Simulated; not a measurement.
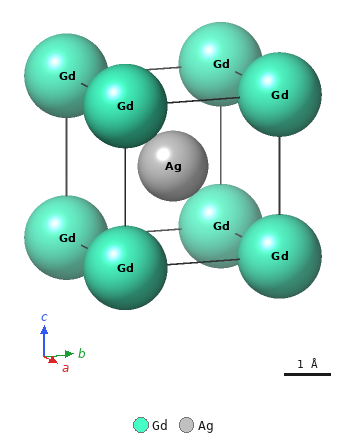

**Figure 1.** The input geometry (spheres-only view of the cell of the calculation, seen slightly off an axis).

GdAg: single-point calculation

The run: single-point calculation of GdAg (Pm-3m, 2 atoms in the cell). Method and program: DFT PBE, scalar-relativistic, plane waves, PAW, spin-polarised.

The structure was built on a prototype by a generator; it need not be a known phase. Figures and captions count atoms from 1; the log counts them from 0 in places.

The input
```yaml
crystal:
  lattice:
    - [3.6599976112, 0.0, 0.0]
    - [0.0, 3.6599976112, 0.0]
    - [0.0, 0.0, 3.6599976112]
  atoms:
    - { symbol: Gd, position: [0.0, 0.0, 0.0], spin: 7.0 }
    - { symbol: Ag, position: [0.5, 0.5, 0.5] }
basis:
  ecutwfc: 420
kpoints:
  mp_grid: { grid: [6, 6, 6] }
hamiltonian:
  xc: pbe
scf:
  occupations: { method: gaussian, width: 0.1 }
  lower_state_search: "off"
output:
  forces: true
  stress: true
  eigenvalues: true
  populations: true
magnetization:
  spin_polarized: true
```

Machine: 8 threads of Arm Neoverse N1, 16 GiB of memory available, shared host.

Run as:
```bash
dft run input.yaml --threads 8 --pin off --max-ram 14336MiB --backend cpu --events-out ev --progress --plain --runs-dir out
```

The program's output
```
Gd: projections on atomic orbitals take those of the free atom [Kr 4d10] 4f7 5s2 5p6 5d1 6s2, of charge +0.00 (hamiltonian.pseudopotentials.projection_atoms); the dataset's partial waves leave at most 2.5e-4 of an orbital's norm unspanned inside its sphere
Engine: dft, aarch64-unknown-linux-gnu
Pseudopotentials: kind: paw
Pseudopotential: Gd, paw, valence charge 18, recommended cutoff 420 eV (normal), Gd.paw
Pseudopotential: Ag, paw, valence charge 19, recommended cutoff 420 eV (normal), Ag.paw
Functional definition: PBE
  parameter kappa = 0.804
  parameter beta = 0.06672455060314922
  exchange = pbe_x(kappa = kappa, mu = beta*pi^2/3)
  correlation = pbe_c(beta = beta)
Crystal: 2 atoms, lattice volume = 49.028 Å³
Basis set: ecut = 420 eV, 949 PW (Γ), exchange–correlation on 50×50×50 points (8 copies of the dense FFT grid, shifted against one another)
Bands: 27, of which v1, the nominal top of the filled ones, is band 19 counted from 1 (18 counted from 0)
Symmetry: 48 space group operations
Space group: Pm-3m (ITA 221), of the structure as read, at distance tolerance 3.7e-5 Å
Magnetic group: BNS 221.92 (UNI 1594), of the structure as read, at distance tolerance 3.7e-5 Å
k-points: 20 of 216
Non-local potential: Gd, projectors of the file, l = 0: 3, l = 1: 2, l = 2: 2, l = 3: 3
Non-local potential: Ag, projectors of the file, l = 0: 3, l = 1: 2, l = 2: 2, l = 3: 1
PAW form: soft (Blöchl's): semilocal exchange-correlation on the pseudo side does not see the compensation charge
PAW one-centre angular grid: Gd, 590 points (default); XC on 64 Gauss nodes
PAW one-centre angular grid: Ag, 590 points (default); XC on 64 Gauss nodes
Initial density: superposition of atomic densities (chi_scale 0.1, normalization cell)
Starting moments: Σ|m| = 7 μB on 1 of 2 sites
Initial wavefunctions: pseudopotential atomic-orbital guess
Functional: x = pbe(κ = 0.804, μ = 0.2195149727645171), c = pbe(β = 0.06672455060314922)
SCF iter   1: F=—  HF=-16921.411027 eV  |F-HF|=—  |Δ(HF+E_count)|=         —  Δρ=2.38e-1 (↑1.97e-1 ↓2.38e-1)  dr2=3.66e0  dr2_m=2.07e1  M=7.954 μB ∫|m|=7.977 μB  β_m=1.00  ethr=3.10e-3  ⟨swp⟩=5.0  Hψ=3777  notcnv=0
preconditioner: auto → Kerker (q_TF=auto, 2.603 Å⁻¹)  [metal: Δε(μ)=0.031 eV  Ē_g=9.248 eV  σ=0.100 eV  W_gap=0.17  n_scr=18 (ndim 8)  ℏωp=27.6 eV  f_vac=0.000  D(μ)=2.85/eV (n_scr^D=26)]
spin=Collinear: Kerker preconditioning applied to the charge; magnetization (m = ρ↑ − ρ↓) channel mixes plain (no charge-response kernel on spin).
SCF iter   2: F=—  HF=-16917.191902 eV  |F-HF|=—  |Δ(HF+E_count)|=    4.22e0  Δρ=3.31e-2 (↑2.16e-2 ↓3.31e-2)  dr2=1.22e0  dr2_m=1.26e-1  M=7.058 μB ∫|m|=7.076 μB  β_m=0.30  ethr=3.10e-3  ⟨swp⟩=2.1  Hψ=2296  notcnv=0  defer=34
SCF iter   3: F=—  HF=-16920.581828 eV  |F-HF|=—  |Δ(HF+E_count)|=    3.39e0  Δρ=4.16e-2 (↑1.07e-2 ↓4.16e-2)  dr2=1.05e0  dr2_m=1.60e-1  M=7.448 μB ∫|m|=7.475 μB  β_m=1.00  ethr=3.10e-3  ⟨swp⟩=2.3  Hψ=1952  notcnv=0  defer=40
SCF iter   4: F=—  HF=-16921.702450 eV  |F-HF|=—  |Δ(HF+E_count)|=    1.12e0  Δρ=1.79e-2 (↑1.70e-2 ↓1.79e-2)  dr2=6.10e-1  dr2_m=2.77e-3  M=7.210 μB ∫|m|=7.247 μB  β_m=0.30  ethr=2.83e-3  ⟨swp⟩=2.0  Hψ=1566  notcnv=0  defer=35
SCF iter   5: F=—  HF=-16922.595110 eV  |F-HF|=—  |Δ(HF+E_count)|=   8.93e-1  Δρ=2.42e-2 (↑5.79e-3 ↓2.42e-2)  dr2=2.29e-1  dr2_m=6.67e-2  M=7.016 μB ∫|m|=7.025 μB  β_m=0.30  ethr=1.65e-3  ⟨swp⟩=2.5  Hψ=1929  notcnv=0  defer=42
SCF iter   6: F=—  HF=-16923.007629 eV  |F-HF|=—  |Δ(HF+E_count)|=   4.13e-1  Δρ=6.84e-3 (↑5.98e-3 ↓6.84e-3)  dr2=1.44e-2  dr2_m=1.69e-2  M=7.094 μB ∫|m|=7.121 μB  β_m=1.00  ethr=6.19e-4  ⟨swp⟩=2.4  Hψ=1955  notcnv=0  defer=49
SCF iter   7: F=—  HF=-16923.186707 eV  |F-HF|=—  |Δ(HF+E_count)|=   1.79e-1  Δρ=2.05e-3 (↑1.59e-3 ↓2.05e-3)  dr2=5.01e-3  dr2_m=1.17e-4  M=7.073 μB ∫|m|=7.094 μB  β_m=0.30  ethr=3.90e-5  ⟨swp⟩=2.1  Hψ=1882  notcnv=0  defer=46
SCF iter   8: F=—  HF=-16923.291518 eV  |F-HF|=—  |Δ(HF+E_count)|=   1.05e-1  Δρ=8.90e-4 (↑8.90e-4 ↓6.12e-4)  dr2=1.69e-4  dr2_m=2.04e-4  M=7.065 μB ∫|m|=7.084 μB  β_m=0.30  ethr=1.36e-5  ⟨swp⟩=2.1  Hψ=1745  notcnv=0  defer=37
Mixer restart at iter 8: flushing history
spin-set hold released at iteration 8 (site moments contracting): the magnetisation degrees of freedom join the quasi-Newton model from the next iteration; the mixer history was flushed
SCF iter   9: F=—  HF=-16923.344882 eV  |F-HF|=—  |Δ(HF+E_count)|=   5.34e-2  Δρ=7.64e-4 (↑5.12e-4 ↓7.64e-4)  dr2=9.41e-5  dr2_m=1.56e-4  M=7.062 μB ∫|m|=7.080 μB  β_m=0.65  ethr=4.56e-7  ⟨swp⟩=2.1  Hψ=1807  notcnv=0  defer=36
SCF iter  10: F=—  HF=-16923.405986 eV  |F-HF|=—  |Δ(HF+E_count)|=   6.11e-2  Δρ=5.99e-3 (↑1.46e-3 ↓5.99e-3)  dr2=2.49e-2  dr2_m=2.47e-3  M=7.079 μB ∫|m|=7.106 μB  β_m=0.48  ethr=2.54e-7  ⟨swp⟩=3.0  Hψ=2270  notcnv=0  defer=36
SCF iter  11: F=—  HF=-16923.400678 eV  |F-HF|=—  |Δ(HF+E_count)|=   5.31e-3  Δρ=1.51e-3 (↑1.70e-4 ↓1.51e-3)  dr2=1.41e-3  dr2_m=2.16e-4  M=7.066 μB ∫|m|=7.086 μB  β_m=0.74  ethr=2.54e-7  ⟨swp⟩=3.0  Hψ=2192  notcnv=0  defer=36
SCF iter  12: F=—  HF=-16923.400518 eV  |F-HF|=—  |Δ(HF+E_count)|=   1.60e-4  Δρ=5.63e-4 (↑2.36e-4 ↓5.63e-4)  dr2=3.67e-4  dr2_m=1.25e-5  M=7.064 μB ∫|m|=7.084 μB  β_m=0.78  ethr=2.54e-7  ⟨swp⟩=2.0  Hψ=1669  notcnv=0  defer=36
SCF iter  13: F=—  HF=-16923.400465 eV  |F-HF|=—  |Δ(HF+E_count)|=   5.32e-5  Δρ=2.12e-4 (↑6.47e-5 ↓2.12e-4)  dr2=8.20e-6  dr2_m=7.55e-6  M=7.062 μB ∫|m|=7.081 μB  β_m=0.89  ethr=2.54e-7  ⟨swp⟩=2.0  Hψ=1605  notcnv=0  defer=36
SCF iter  14: F=—  HF=-16923.400477 eV  |F-HF|=—  |Δ(HF+E_count)|=   1.24e-5  Δρ=1.88e-5 (↑1.88e-5 ↓1.74e-5)  dr2=6.36e-7  dr2_m=1.70e-8  M=7.062 μB ∫|m|=7.081 μB  β_m=0.90  ethr=2.22e-8  ⟨swp⟩=2.1  Hψ=1571  notcnv=0  defer=36
SCF iter  15: F=—  HF=-16923.400477 eV  |F-HF|=—  |Δ(HF+E_count)|=   8.93e-8  Δρ=2.34e-5 (↑8.36e-6 ↓2.34e-5)  dr2=3.66e-7  dr2_m=5.19e-8  M=7.062 μB ∫|m|=7.081 μB  β_m=0.79  ethr=1.72e-9  ⟨swp⟩=2.0  Hψ=1737  notcnv=0  defer=36
SCF iter  16: F=-16923.400477 eV  HF=-16923.400477 eV  |F-HF|=4.23e-8  |Δ(HF+E_count)|=   4.61e-8  Δρ=8.47e-6 (↑1.97e-6 ↓8.47e-6)  dr2=5.03e-8  dr2_m=7.61e-9  M=7.062 μB ∫|m|=7.081 μB  ethr=2.70e-10  ⟨swp⟩=6.8  Hψ=4470  notcnv=0
SCF 1 converged in 16 iterations: F = -16923.400477 eV  dr2 = 5.03e-8
  greatest PAW one-centre occupation: 1.001 electrons in one spin orbital (limit 2), on the Ag atom at site 1 (counted from 0), in its partial waves of l = 0
```

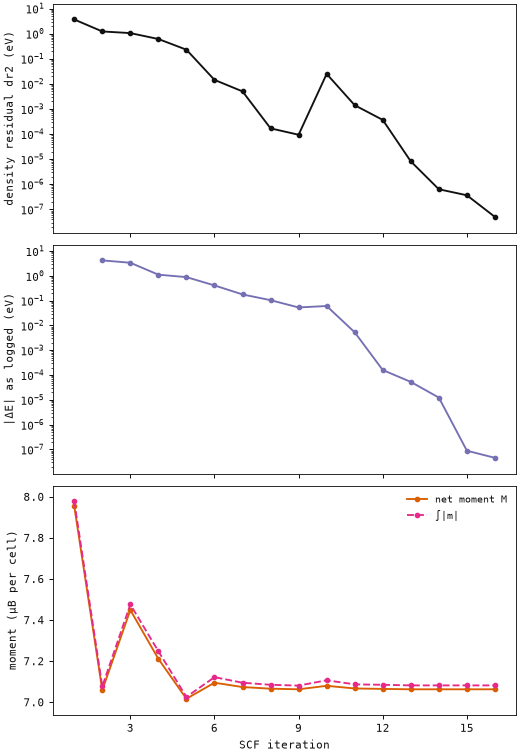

**Figure 2.** Convergence of the self-consistent field: density residual dr2, size of the energy change and magnetic moment against the SCF iteration. The residual comes down, with one marked jump up, by a factor of about 250, at step 10. The net moment goes from 8.0 to 7.1 μB per cell.

```
SCF converged after 16 iterations
Magnetization: 7.0616 μB (22.0308 up, 14.9692 down)
Absolute magnetization: 7.0827 μB (∫|ρ↑−ρ↓|, with the PAW one-centre terms)
Spin contamination: 0.0135 ħ² per cell (⟨S²⟩ above its minimum at these occupations)
Per-site moments (μB) at R_I (Å): [(6.952552216407258, 1.307480999999444), (-0.0026408456453072817, 1.307480999999444)]
Free energy (F): -16923.400477 eV
Harris-Foulkes:  -16923.400477 eV  (|F-HF|=4.23e-8)
Internal energy: -16923.393944 eV  (E = F + TS)
E sigma→0 (E₀):  -16923.397210 eV
Entropy (-TS):   -0.006533 eV (-3.267 meV/atom)
Fermi energy:    14.510143 eV
--- Per-component energies (eV) ---
  E_band       = -288.464541
  E_kinetic    = 927.754699
  E_local      = -4516.027646  (includes V_loc(G=0)·N_el)
  E_nonlocal   = 370.521234
  E_hartree    = 1966.228895
  E_xc         = -417.892727
  E_vxc        = -487.511080  (∫ρ·V_xc dr)
  E_paw        = -10351.657557  (= ΣΔE_a)
  E_vpaw       = -515.667235  (= ΣTr[D̂ρ^β])
  E_aug_tail   = 0.000305  (compensation charges beyond the density's cutoff)
  E_ewald      = -4902.321147
  E_smearing   = -0.006533  (= −TS)
  E_closure    = -0.000000  (closes the sum)
  Σ components = -16923.400477   (vs F -16923.400477, Δ=0.00e0)
--- Forces (eV/Å), atoms counted from 1 ---
  atom   1  Gd    -0.00000000    -0.00000000     0.00000000
  atom   2  Ag     0.00000000    -0.00000000     0.00000000
  max |Σ_I F_I| component: 8.38e-29 eV/Å
--- Stress (GPa, compression-positive) ---
        1.429000      -0.000000       0.000000
        0.000000       1.429000       0.000000
        0.000000       0.000000       1.429000
  P = ⅓ Tr σ = 1.4290 GPa (14.290 kbar)
--- Band table (eV; the first three rows and the last of 40) ---
  k-point 0 ↑: bands = ["-77.8807", "-41.3301", "-41.3301", "-41.3301", "-30.7969", "-8.0832", "-8.0832", "-8.0832", "8.2878", "9.1535", "9.1535", "9.8486", "9.8486", "9.8486", "9.8533", "9.8533", "9.8533", "9.8799", "9.9084", "9.9084", "9.9084", "14.8239", "14.8239", "18.7649", "18.7649", "18.7649", "20.5173"]
  k-point 1 ↑: bands = ["-77.8806", "-41.3311", "-41.3300", "-41.3300", "-30.7925", "-8.1720", "-8.0769", "-8.0769", "8.7177", "9.1811", "9.3121", "9.7268", "9.7268", "9.7323", "9.8394", "9.8618", "9.8618", "9.8940", "10.0180", "10.0180", "10.0826", "14.7339", "14.8328", "17.5645", "17.5645", "18.6998", "19.3645"]
  k-point 2 ↑: bands = ["-77.8806", "-41.3331", "-41.3298", "-41.3298", "-30.7835", "-8.3443", "-8.0643", "-8.0643", "9.2285", "9.5132", "9.6078", "9.6078", "9.6283", "9.7613", "9.8862", "9.8862", "10.0027", "10.0722", "10.1104", "10.1104", "10.2409", "13.8818", "14.5395", "16.3596", "16.3596", "18.5691", "19.1214"]
  k-point 19 ↓: bands = ["-77.8790", "-41.3329", "-41.3329", "-41.3329", "-27.6741", "-6.1439", "-6.1439", "-6.1439", "9.6550", "9.6550", "9.6550", "10.3453", "10.3453", "13.3372", "13.3372", "13.3372", "14.5093", "14.9746", "14.9746", "14.9746", "15.0693", "15.0693", "15.0693", "17.2573", "21.2891", "21.2891", "21.5858"]
--- Löwdin populations: 2 sites ---
  site symbol       q [e]    m [muB]
     0     Gd     18.1589     7.0811
     1     Ag     18.6758    -0.0183
  spilling = 0.004468 (of n_electrons = 37.000000)
```

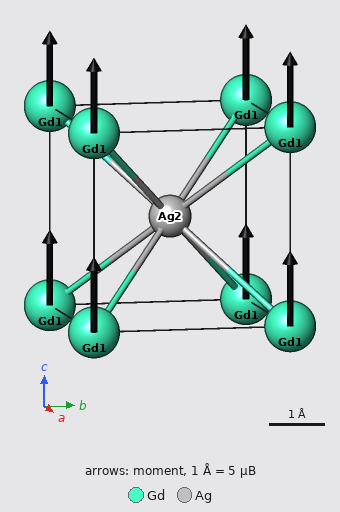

**Figure 3.** Magnetic moments of the sites as black arrows (ball-and-stick view of the cell of the calculation, seen slightly off an axis; atoms are numbered from 1 in the order of the input); small moments hardly show. The run is collinear, so the axis drawn is arbitrary. Site moments: Gd1 (6.95 μB). They are counted near the atoms and needn't add up to the moment of the cell.

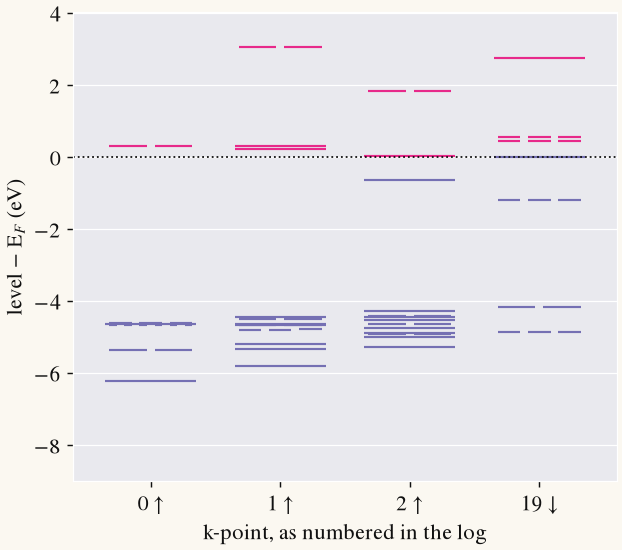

**Figure 4.** Kohn–Sham levels near the Fermi level (dotted) at the few k-points that the log prints; levels within 0.02 eV of each other stand side by side. The system is metallic on the full mesh.

Summary

| quantity | value |
| --- | --- |
| outcome | converged |
| space group (tolerance 0.01 Å) | Pm-3m (221) |
| electrons treated | 37 |
| free energy | −16923.4005 eV |
| Fermi energy | 14.510 eV |
| gap on the k-point mesh | none (metallic) |
| net moment of the cell | 7.06 μB |
| integrated absolute moment | 7.08 μB |
| pressure | 1.43 GPa |
| largest force (length of the vector) | under 0.001 eV/Å |
| wall time | 2.1 s (CPU time 11 s) |
| peak memory | 0.42 GiB |

Notes

The electronic state found may not be the lowest one.
